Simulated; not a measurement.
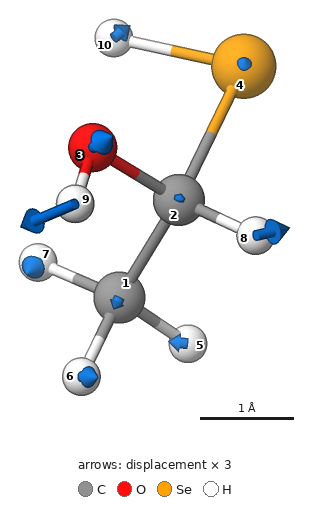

This is a relaxation of C₂H₆OSe (coarse preliminary run). The starting structure is drawn; blue arrows show the displacements, magnified 3 times. The two geometries are superimposed by the best rigid fit.

A ball-and-stick model, seen from a free direction.

The start comes from a force field.

Method: RKS PBE-D4/def2-SVP. Settings: force threshold 0.03 eV/Å; at most 200 steps.

Atoms of which element are displaced furthest, and by how much?

Answer. Hydrogen: up to 0.31 Å, against 0.14 Å for oxygen.

Describe the change and its energy.

Answer. After 10 geometry steps the energy has fallen by 28.6 kJ/mol. The largest force component goes from 2.5 to 0.011 eV/Å. H9 moves most after the best rigid fit: 0.31 Å. By element the largest moves are H 0.31 Å, O 0.14 Å, C 0.05 Å, Se 0.05 Å. Near-neighbour distances that change, for instance: C1–C2 1.460 → 1.524 Å, C1–H5 1.158 → 1.107 Å, C2–H8 1.075 → 1.119 Å, C2–O3 1.376 → 1.410 Å. Among the angles between lasting bonds that change: Se4–C2–H8 107.8° → 101.3°, C2–O3–H9 111.0° → 106.8°, C2–C1–H6 113.7° → 110.0°. Among other motions, groups turn about C2–O3 by about 30°. Cost: 11 s on 4 threads of Arm Neoverse V2, on a shared host.
